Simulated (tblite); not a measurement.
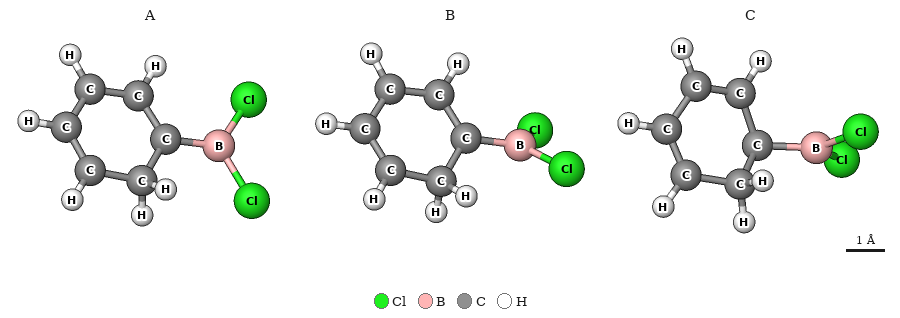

3 geometries from one relaxation of C6H6BCl2 (multiplicity 2), in shuffled order. A ball-and-stick model, seen at a tilt.

Computed with GFN2-xTB geometry optimisation, gas phase in tblite 0.8.0. 

Q: Order the frames from highest to lowest energy.

A: C, B, A. They are steps 0, 48, 100, at +37.9 kcal/mol, +7.15 kcal/mol relative to the last. The atom that moves furthest after the best rigid fit is a Cl atom (2.09 Å). Largest moves by element: Cl 2.09 Å, H 0.74 Å, C 0.50 Å, B 0.14 Å. Some distances before and after: B–Cl 1.862 → 1.742 Å, C–C 1.503 → 1.392 Å, B–Cl 1.846 → 1.736 Å, B–C 1.593 → 1.525 Å. Among the angles between lasting bonds that change: B–C–C 111.9° → 122.1°, B–C–C 111.5° → 119.5°, C–C–C 111.8° → 118.4°. Over 100 geometry steps the energy falls by 37.9 kcal/mol. Cost: 0.94 s on 1 thread of Arm Neoverse V1 (shared host).
